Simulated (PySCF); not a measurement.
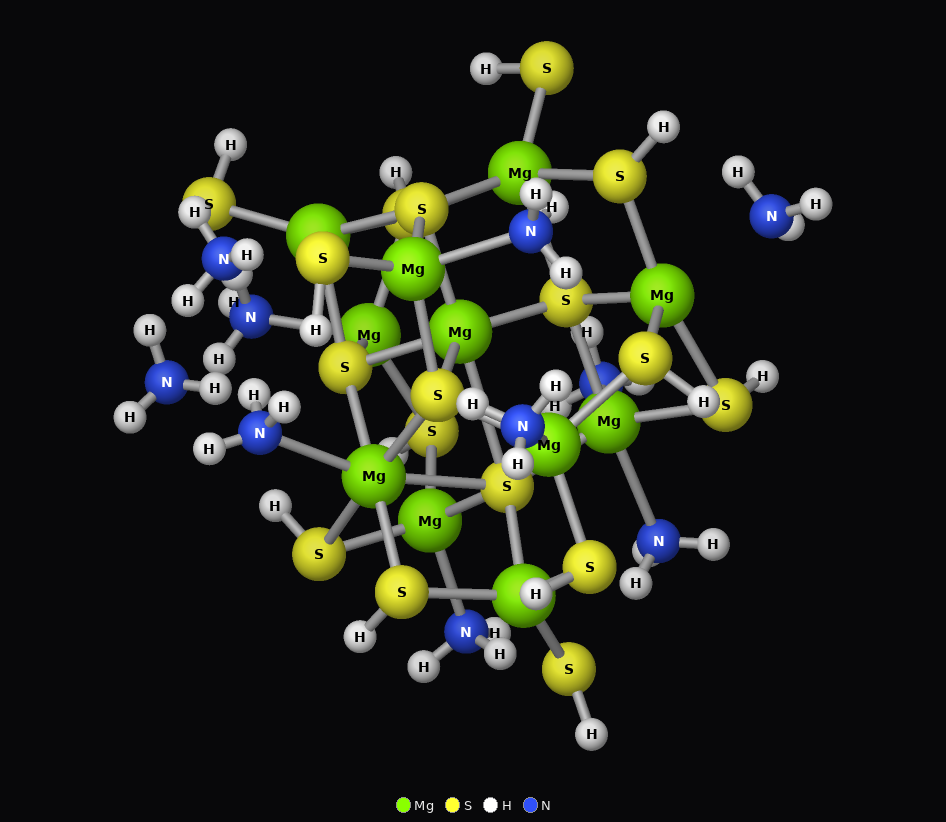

Computed geometry: GFN1-xTB optimisation. No frequency run is at hand to confirm it as a minimum. Properties computed with PBE0/def2-SVP, gas phase (PySCF 2.14.0). Excitations: vertical, Tamm–Dancoff approximation.

Q: Give the mean static polarisability at this level.

A: 598.1 bohr³.

Q: Estimate the HOMO energy (Kohn–Sham orbital).

A: −5.13 eV.

Q: Estimate the lowest vertical singlet excitation.

A: 4.09 eV.

Q: Estimate the LUMO energy (Kohn–Sham orbital).

A: −0.52 eV.

The geometry is semi-empirical. Around Mg such bond lengths and angles can be off by a tenth of an ångström or more and by several degrees, and values that hang on the shape move with them.

The PySCF run behind this (80 atoms in its input) needed 10 min of wall time on 8 threads of Arm Neoverse N1, with a peak memory of 6.4 GiB. The host was shared with other jobs, which can slow a run.
